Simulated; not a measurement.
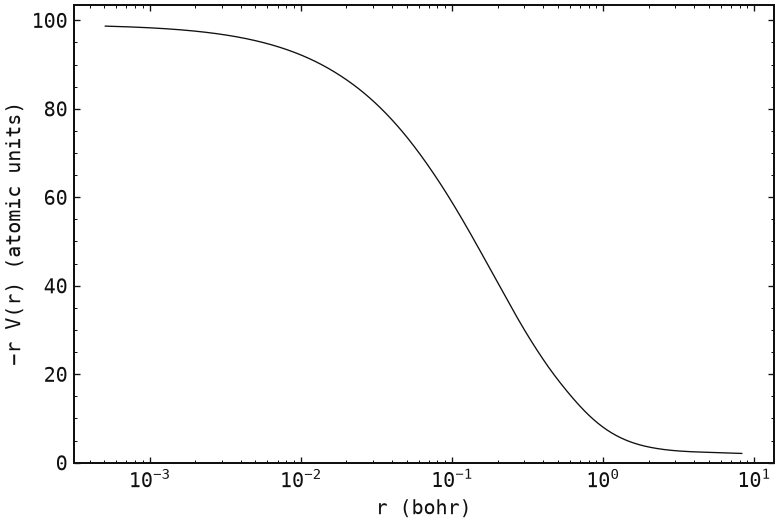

Es²⁺ (Z = 99, 97 electrons); electrons: [Rn] 5f9.5 6d1.5. Method: scalar-relativistic Kohn-Sham, PBEsol, spin-unpolarised, spherical densities, point nucleus; computed with the in-house radial solver.

The plot shows the screened charge −r V(r) of the Kohn-Sham potential.

> What does the plot show?

Close to the nucleus it reaches 98.7, near the nuclear charge 99. It falls through 50.5, midway between the nuclear and the ionic charge, at r = 0.14 bohr, and stands at 2.09 at the end of the plot (r = 8.2 bohr); the net charge is +2. The exact potential would level off one unit above the net charge.

Run time: the run behind this took 0.19 s (wall time) on one thread of Arm Neoverse V2. The host was shared with other jobs, which can slow a run.
